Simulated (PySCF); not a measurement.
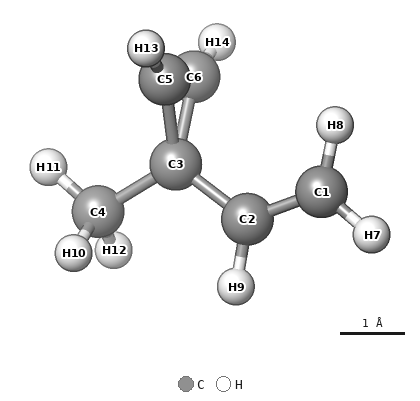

*The input geometry (ball-and-stick view, seen at a tilt; atoms are numbered from 1 in the order of the input).*

Bond lengths as drawn: C–C 1.30 to 1.52 Å and C–H 1.06 to 1.09 Å.

## NMR shielding calculation, with input and output: C6H8

The run: NMR shielding calculation of C6H8 (3-methyl-3-vinyl-1-cyclopropene), SMILES C=CC1(C)C=C1. Method and program: GIAO HF/pcSseg-1 NMR shielding, non-relativistic, gas phase (PySCF 2.14.0).

The geometry comes from this level: GFN2-xTB. Figures and captions count atoms from 1; the log counts them from 0 in places.

### Input file
```
{"job": {"kind": "nmr", "xc": "HF", "basis": "pcSseg-1", "pop": false}, "charge": 0, "multiplicity": 1}
C      2.119320     0.333420     0.066445
C      1.076821    -0.400419    -0.289405
C     -0.337840    -0.056703    -0.018636
C     -1.346401    -1.057550    -0.552352
C     -0.677089     0.742902     1.217351
C     -0.733001     1.396744     0.097855
H      3.128989     0.034882    -0.155669
H      1.999945     1.264541     0.596530
H      1.229904    -1.330717    -0.820779
H     -1.185315    -2.038501    -0.106772
H     -2.359700    -0.736710    -0.320562
H     -1.253971    -1.154218    -1.633490
H     -0.763664     0.705988     2.275170
H     -0.900709     2.294451    -0.444352
```

The first line tells a small driver script what to run in PySCF; the rest is the geometry in Å.

Machine: 1 CPU thread, shared host.

Launch command:
```bash
OMP_NUM_THREADS=1 python <driver script> task.json out
```

### The program's output
```
final grid: 110224 points
cycle   1  E = -231.6326220755  dE =  1.605e+00  |g| = 4.092e-01  |ddm| = 3.248e+00
cycle   2  E = -231.6945252273  dE = -6.190e-02  |g| = 1.209e-01  |ddm| = 5.405e-01
cycle   3  E = -231.6994481388  dE = -4.923e-03  |g| = 5.545e-02  |ddm| = 2.312e-01
cycle   4  E = -231.7003246040  dE = -8.765e-04  |g| = 8.511e-03  |ddm| = 7.149e-02
cycle   5  E = -231.7003508568  dE = -2.625e-05  |g| = 2.763e-03  |ddm| = 1.620e-02
cycle   6  E = -231.7003541736  dE = -3.317e-06  |g| = 8.029e-04  |ddm| = 4.997e-03
cycle   7  E = -231.7003546526  dE = -4.790e-07  |g| = 2.256e-04  |ddm| = 2.709e-03
cycle   8  E = -231.7003547039  dE = -5.122e-08  |g| = 9.417e-05  |ddm| = 9.385e-04
cycle   9  E = -231.7003547099  dE = -6.058e-09  |g| = 3.047e-05  |ddm| = 3.063e-04
cycle  10  E = -231.7003547108  dE = -8.340e-10  |g| = 9.299e-06  |ddm| = 1.033e-04
converged SCF energy = -231.7003547108

GIAO shielding tensors (ppm)
atom      isotropic    diamagn.    paramagn.     s11        s22        s33       span
  0 C       73.680     254.275    -180.595    -54.053     93.940    181.154    235.207
  1 C       37.088     254.297    -217.209    -94.811     50.365    155.711    250.523
  2 C      182.310     240.660     -58.349    133.428    149.208    264.295    130.867
  3 C      162.903     242.328     -79.425    128.808    168.146    191.756     62.949
  4 C       69.795     257.869    -188.074    -91.038    112.869    187.554    278.592
  5 C       70.201     257.908    -187.707    -90.967    113.878    187.691    278.659
  6 H       26.900      29.561      -2.661     24.148     25.473     31.079      6.931
  7 H       27.319      31.991      -4.672     23.553     25.370     33.034      9.482
  8 H       25.454      32.101      -6.647     22.954     23.984     29.424      6.470
  9 H       30.240      29.513       0.727     26.616     27.898     36.205      9.589
 10 H       31.652      29.925       1.727     27.187     29.643     38.127     10.939
 11 H       30.246      29.505       0.741     26.627     27.901     36.211      9.584
 12 H       24.834      33.158      -8.324     21.105     25.214     28.183      7.077
 13 H       24.831      33.181      -8.351     21.074     25.233     28.186      7.112
```

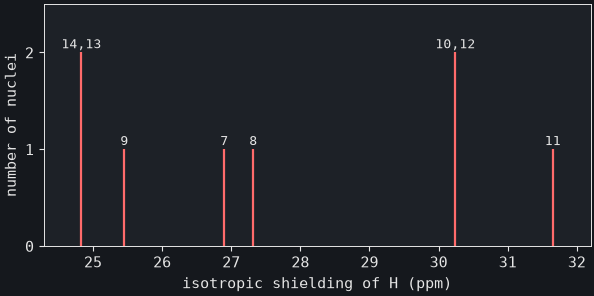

*Isotropic shieldings of the hydrogen nuclei in this fixed geometry, labelled by atom number; shielding grows to the right, so chemical shift grows to the left.*

The least shielded is H14 (24.8 ppm), the most shielded H11 (31.7 ppm).

### Results in brief

| quantity | value |
| --- | --- |
| outcome | converged |
| total energy | −231.700355 hartree |
| HOMO | −9.10 eV |
| LUMO | 4.09 eV |
| dipole moment | 0.55 D |
| isotropic shielding, C | 37.1 to 182.3 ppm |
| isotropic shielding, H | 24.8 to 31.7 ppm |
| wall time | 5.4 s |
| peak memory | 0.7 GiB |

Hardware used: one thread of Arm Neoverse V1. The machine was shared with other jobs.
